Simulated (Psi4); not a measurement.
**Run report: Si₂NH₆F, single-point calculation**

System: Si₂NH₆F.
Method: HF/def2-SVP, RHF (Psi4 1.11).

The geometry comes from this level: PBE0-D4/def2-TZVP.

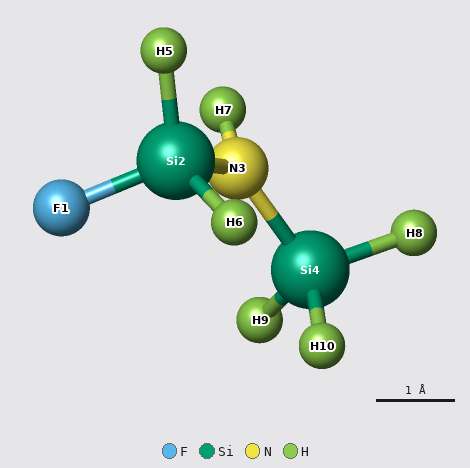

The structure as given in the input (ball-and-stick view, seen at a tilt; atoms are numbered from 1 in the order of the input).

**Key numbers**

```tsv
quantity	value
outcome	converged
total energy	−735.051976 hartree
basis functions	94
HOMO	−11.47 eV
LUMO	3.87 eV
dipole moment	1.93 D
hardware	1 thread of AMD EPYC (Zen 5), 32 GiB of memory available, shared host
wall time	1.6 s
peak memory	0.23 GiB
```

**Input (job.py)**
```python
import psi4

psi4.set_memory(1600000000)
psi4.set_num_threads(1)
psi4.core.set_output_file('run.log', False)

geom = psi4.geometry("""
0 1
F     -1.561500     0.994300    -1.776700
Si    -0.375000     1.301800    -0.745900
N      0.514800    -0.094800    -0.335900
Si     0.194800    -1.236100     0.928700
H      0.517200     2.267200    -1.426700
H     -1.010100     1.839400     0.475900
H      1.264300    -0.336200    -0.970000
H      1.391500    -1.422100     1.791600
H     -0.186300    -2.569800     0.392000
H     -0.924400    -0.683300     1.730300
units angstrom
symmetry c1
""")

options = {'basis': 'def2-SVP'}
psi4.set_options(options)

energy_value, wavefunction = psi4.energy("hf", return_wfn=True)
print('E =', round(energy_value, 9))
```

Run as:
```bash
python job.py
```

**Log**
```
=> Loading Basis Set <=

    Name: DEF2-SVP
    Role: ORBITAL
    Keyword: BASIS

         ---------------------------------------------------------
                                   SCF
                              RHF Reference
                        1 Threads,   1525 MiB Core
         ---------------------------------------------------------

  ==> Geometry <==

    Molecular point group: c1
    Full point group: C1

    Geometry (in Angstrom), charge = 0, multiplicity = 1:

       Center              X                  Y                   Z               Mass
    ------------   -----------------  -----------------  -----------------  -----------------
         F           -1.283209493876     0.799685462858    -1.446863525831    18.998403162730
         SI          -0.096709493876     1.107185462858    -0.416063525831    27.976926534650
         N            0.793090506124    -0.289414537142    -0.006063525831    14.003074004430
         SI           0.473090506124    -1.430714537142     1.258536474169    27.976926534650
         H            0.795490506124     2.072585462858    -1.096863525831     1.007825032230
         H           -0.731809493876     1.644785462858     0.805736474169     1.007825032230
         H            1.542590506124    -0.530814537142    -0.640163525831     1.007825032230
         H            1.669790506124    -1.616714537142     2.121436474169     1.007825032230
         H            0.091990506124    -2.764414537142     0.721836474169     1.007825032230
         H           -0.646109493876    -0.877914537142     2.060136474169     1.007825032230

  Running in c1 symmetry.

  Rotational constants: A =      0.38417  B =      0.06828  C =      0.06389 [cm^-1]
  Rotational constants: A =  11517.11546  B =   2047.00237  C =   1915.34028 [MHz]
  Nuclear repulsion =  227.547223708042310

  Charge       = 0
  Multiplicity = 1
  Electrons    = 50
  Nalpha       = 25
  Nbeta        = 25

  ==> Algorithm <==

  SCF Algorithm Type is DF.
  DIIS enabled.
  MOM disabled.
  Fractional occupation disabled.
  Guess Type is SAD.
  Energy threshold   = 1.00e-06
  Density threshold  = 1.00e-06
  Integral threshold = 1.00e-12

  ==> Primary Basis <==

  Basis Set: DEF2-SVP
    Blend: DEF2-SVP
    Number of shells: 46
    Number of basis functions: 94
    Number of Cartesian functions: 98
    Spherical Harmonics?: true
    Max angular momentum: 2

   => Loading Basis Set <=

    Name: (DEF2-SVP AUX)
    Role: JKFIT
    Keyword: DF_BASIS_SCF

  ==> Integral Setup <==

  DFHelper Memory: AOs need 0.036 GiB; user supplied 1.118 GiB.
  SCF_SUBTYPE=INCORE selected. In-core MEM_DF algorithm will be used.
  Using in-core AOs.

  ==> MemDFJK: Density-Fitted J/K Matrices <==

    J tasked:                   Yes
    K tasked:                   Yes
    wK tasked:                   No
    Memory [MiB]:              1144
    Algorithm:                 Core
    Schwarz Cutoff:           1E-12
    Mask sparsity (%):       4.6627
    Fitting Condition:        1E-10

   => Auxiliary Basis Set <=

  Basis Set: (DEF2-SVP AUX)
    Blend: DEF2-UNIVERSAL-JKFIT
    Number of shells: 162
    Number of basis functions: 518
    Number of Cartesian functions: 616
    Spherical Harmonics?: true
    Max angular momentum: 4

  Minimum eigenvalue in the overlap matrix is 1.0332898298E-02.
  Reciprocal condition number of the overlap matrix is 2.0668058546E-03.
    Using symmetric orthogonalization.

  ==> Pre-Iterations <==

  SCF Guess: Superposition of Atomic Densities via on-the-fly atomic UHF (no occupation information).

   -------------------------
    Irrep   Nso     Nmo
   -------------------------
     A         94      94
   -------------------------
    Total      94      94
   -------------------------

  ==> Iterations <==

                           Total Energy        Delta E     RMS |[F,P]|

   @DF-RHF iter SAD:  -734.18512142631926   -7.34185e+02   0.00000e+00
   @DF-RHF iter   1:  -734.94226821855079   -7.57147e-01   4.94304e-03 DIIS/ADIIS
   @DF-RHF iter   2:  -735.02273252807117   -8.04643e-02   2.81770e-03 DIIS/ADIIS
   @DF-RHF iter   3:  -735.05078580584745   -2.80533e-02   3.66851e-04 DIIS/ADIIS
   @DF-RHF iter   4:  -735.05195189818187   -1.16609e-03   4.86513e-05 DIIS
   @DF-RHF iter   5:  -735.05197405747947   -2.21593e-05   1.58096e-05 DIIS
   @DF-RHF iter   6:  -735.05197590814953   -1.85067e-06   6.12887e-06 DIIS
   @DF-RHF iter   7:  -735.05197611507640   -2.06927e-07   1.07691e-06 DIIS
   @DF-RHF iter   8:  -735.05197612740869   -1.23323e-08   2.29998e-07 DIIS
  Energy and wave function converged.

  ==> Post-Iterations <==

    Orbital Energies [Eh]
    ---------------------

    Doubly Occupied:

       1A    -68.811749     2A    -68.777397     3A    -26.265806
       4A    -15.549826     5A     -6.174332     6A     -6.145412
       7A     -4.286451     8A     -4.285199     9A     -4.284673
      10A     -4.256384    11A     -4.255917    12A     -4.255508
      13A     -1.549410    14A     -1.137966    15A     -0.767921
      16A     -0.734122    17A     -0.670193    18A     -0.658192
      19A     -0.654640    20A     -0.592498    21A     -0.530939
      22A     -0.510028    23A     -0.489394    24A     -0.475505
      25A     -0.421377

    Virtual:

      26A      0.142272    27A      0.187926    28A      0.195826
      29A      0.202707    30A      0.214782    31A      0.226625
      32A      0.239842    33A      0.275956    34A      0.288933
      35A      0.331490    36A      0.379609    37A      0.450158
      38A      0.462790    39A      0.495196    40A      0.569442
      41A      0.587949    42A      0.604285    43A      0.651837
      44A      0.666587    45A      0.695953    46A      0.704625
      47A      0.718396    48A      0.730306    49A      0.763245
      50A      0.786817    51A      0.828434    52A      0.959511
      53A      1.078771    54A      1.093451    55A      1.099624
      56A      1.142895    57A      1.162028    58A      1.169520
      59A      1.184061    60A      1.192586    61A      1.335752
      62A      1.396380    63A      1.576012    64A      1.584608
      65A      1.595247    66A      1.633670    67A      1.670564
      68A      1.780681    69A      1.815749    70A      1.843596
      71A      1.854605    72A      1.906360    73A      1.940993
      74A      1.963245    75A      1.985186    76A      2.008493
      77A      2.089623    78A      2.221175    79A      2.285304
      80A      2.339358    81A      2.428567    82A      2.465925
      83A      2.489068    84A      2.505234    85A      2.660035
      86A      2.877705    87A      2.975750    88A      3.046325
      89A      3.473547    90A      3.478704    91A      3.568775
      92A      3.577378    93A      3.588688    94A      3.967814

    Final Occupation by Irrep:
              A
    DOCC [    25 ]
    NA   [    25 ]
    NB   [    25 ]

  @DF-RHF Final Energy:  -735.05197612740869

   => Energetics <=

    Nuclear Repulsion Energy =            227.5472237080423099
    One-Electron Energy =               -1472.1167038664029860
    Two-Electron Energy =                 509.5175040309518977
    Total Energy =                       -735.0519761274088069

Computation Completed

Properties will be evaluated at   0.000000,   0.000000,   0.000000 [a0]

Properties computed using the SCF density matrix

 Multipole Moments:

 ------------------------------------------------------------------------------------
     Multipole            Electronic (a.u.)      Nuclear  (a.u.)        Total (a.u.)
 ------------------------------------------------------------------------------------

 L = 1.  Multiply by 2.5417464519 to convert [e a0] to [Debye]
 Dipole X            :         -3.0424548            3.7681617            0.7257069
 Dipole Y            :          2.6098259           -2.7034929           -0.0936671
 Dipole Z            :         -4.9094472            5.1070297            0.1975824
 Magnitude           :                                                    0.7579333

 ------------------------------------------------------------------------------------

	total time  =          1 seconds =       0.02 minutes
```

**Standard output**
```
E = -735.051976127
```

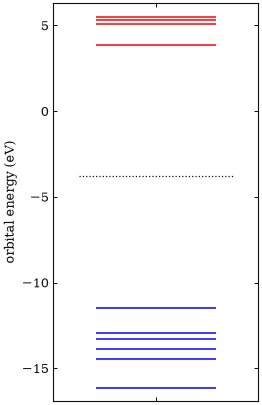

Orbital energies near the frontier; the dotted line parts filled from empty levels, and levels within 0.02 eV of each other stand side by side. Highest filled −11.47 eV, lowest empty 3.87 eV, 15.34 eV apart.
